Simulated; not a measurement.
# Graphene bilayer: how its atoms lie

Graphene bilayer; a = 2.465 Å in the plane. The picture shows the structure after relaxing cell and atoms with PBE with D3(BJ) dispersion.

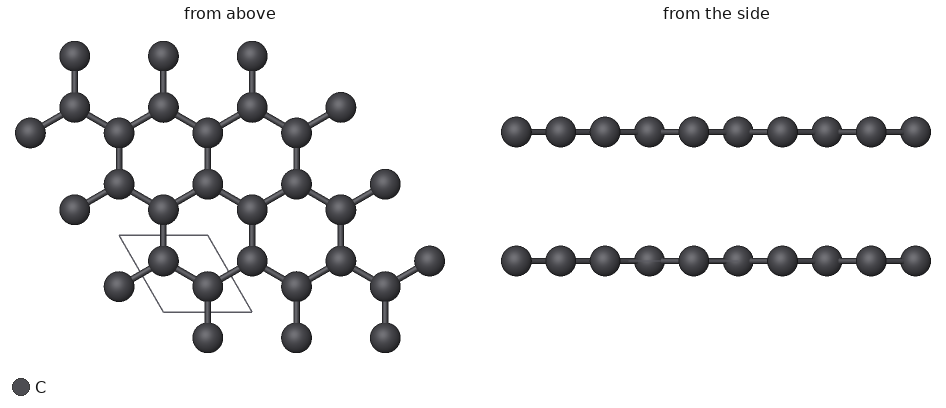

Two layers lie on one another. The gap between them, from the highest nuclei of one to the lowest of the next, measures 3.58 Å, and no bonds cross it. Atoms on its two sides lie straight above one another. Each C has three C neighbours, 1.42 Å away, in a flat triangle.

Cost of the run (cell relaxation, PBE-D3(BJ), C, 4 atoms, k-mesh 18×18×1, cutoff 420 eV): 59 s of wall time on 2 threads of Arm Neoverse N1, overloaded host.
